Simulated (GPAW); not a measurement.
# Deformation density of WO₂

WO₂ (space group P4₂/mnm, No. 136); a = 5.007 Å and c = 2.689 Å. Plotted is the PBE density from GPAW (a 550 eV cutoff and 4 × 4 × 7 k-points) minus the superposed densities of free spherical atoms, in a plane that holds the shortest W–O distance. The cell and the atoms were relaxed with PBE first. Red marks more electrons than in the free atoms, blue fewer; grey discs hide the 0.65 Å about each nucleus in or near the plane.

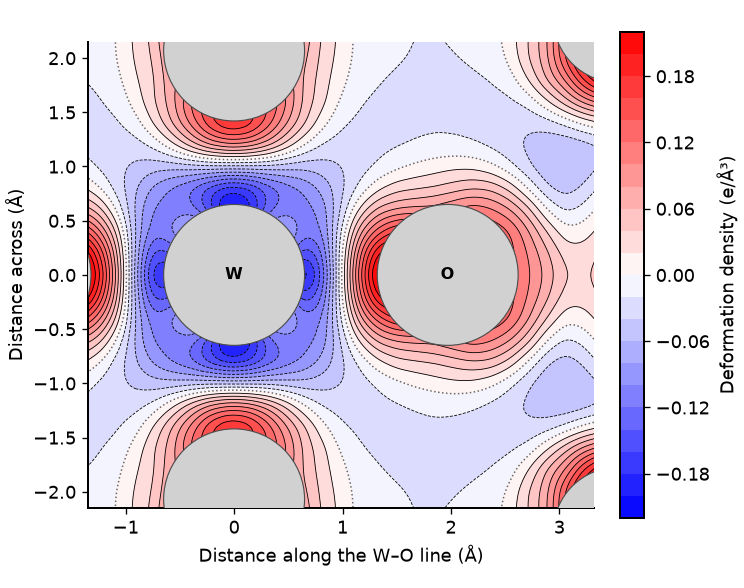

W and O are 1.97 Å apart. Halfway between them the deformation density is −0.004 e/Å³. A shell of extra density surrounds O, while W is ringed by a deficit. Summed over the region nearest to each atom, the charges are O −0.20 e and W +0.41 e (positive: electrons lost). Charges counted in this way are much smaller than oxidation numbers. Whether WO₂ takes this structure at room conditions isn't tested here.

Values given without a source come from calculations.

Run time: 22 s on 4 MPI ranks of AMD EPYC 7B13 (Zen 3), shared host (GPAW, SCF and density, PBE, WO2, 6 atoms, k-mesh 7×4×4, cutoff 550 eV).
